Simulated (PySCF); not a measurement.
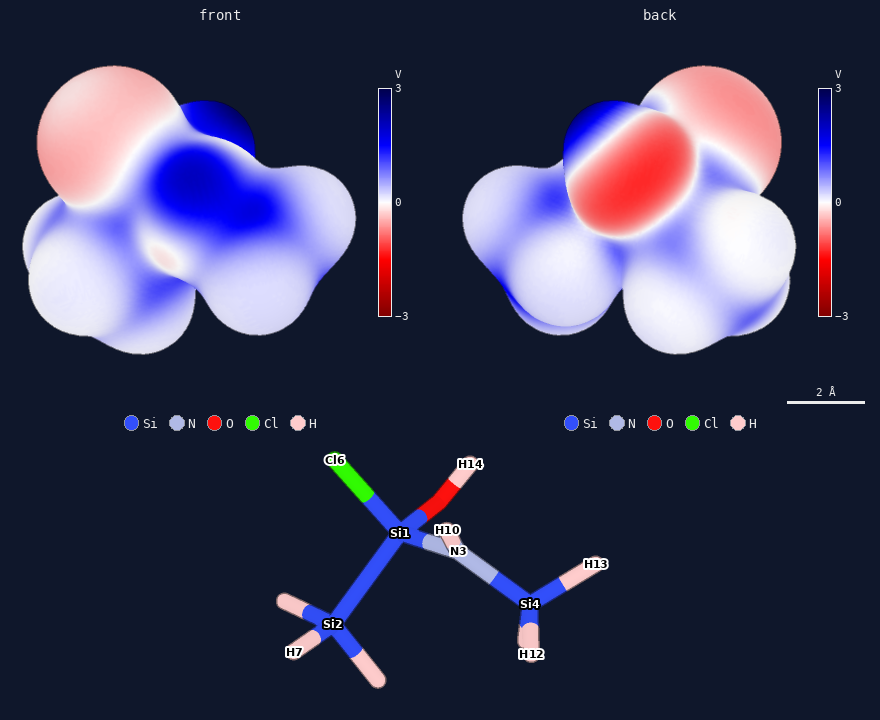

The picture shows: ClH₈NOSi₃ (SMILES O[Si]([SiH3])(Cl)N[SiH3]). The electrostatic potential painted on the density surface at 0.002 e/bohr³, seen from the front and from behind; red is negative and blue positive. The bare structure is drawn below in the same view.

Geometry: PBE0-D3(BJ)/def2-SVP.

Computed with PBE0/pcSseg-1, SCF density, gas phase, non-relativistic (PySCF 2.14.0).

The calculation's input:

```
{"job": {"kind": "nmr", "xc": "PBE0", "basis": "pcSseg-1"}, "charge": 0, "multiplicity": 1}
Si    -0.338235     0.164352    -1.306059
Si    -2.237022     0.493756     0.002234
N      1.168624     0.575090    -0.563780
Si     1.925708    -0.222447     0.792724
O     -0.370936    -1.423745    -1.774245
Cl    -0.460196     1.435969    -2.955541
H     -2.297405     1.935784     0.391274
H     -2.164602    -0.336417     1.244140
H     -3.469775     0.138051    -0.761673
H      1.635863     1.391342    -0.950324
H      0.913317    -1.157316     1.364442
H      2.344369     0.773301     1.825113
H      3.137119    -1.005935     0.395375
H      0.369887    -1.730427    -2.309200
```

Run with:

```sh
OMP_NUM_THREADS=1 python cluster_run.py task.json out
```

Question: Which sites attract a positive test charge, and which a negative one?

Answer: A positive charge is drawn to the negative regions and a negative charge to the positive ones. The most negative region (about −1.2 V, or −28 kcal/mol for a unit charge) lies over O5, the most positive (about +2.6 V, or +60 kcal/mol for a unit charge) over H14. O5 is a likely acceptor of a hydrogen bond.

Question: How polar is the molecule by this calculation?

Answer: Its dipole moment is 2.00 D.

Run time: the PBE0/pcSseg-1 NMR shielding run behind this (14 atoms in its input) took 31 s of wall time on one thread of Arm Neoverse V1, with a peak memory of 0.93 GiB. The host was shared, so the time is rough.
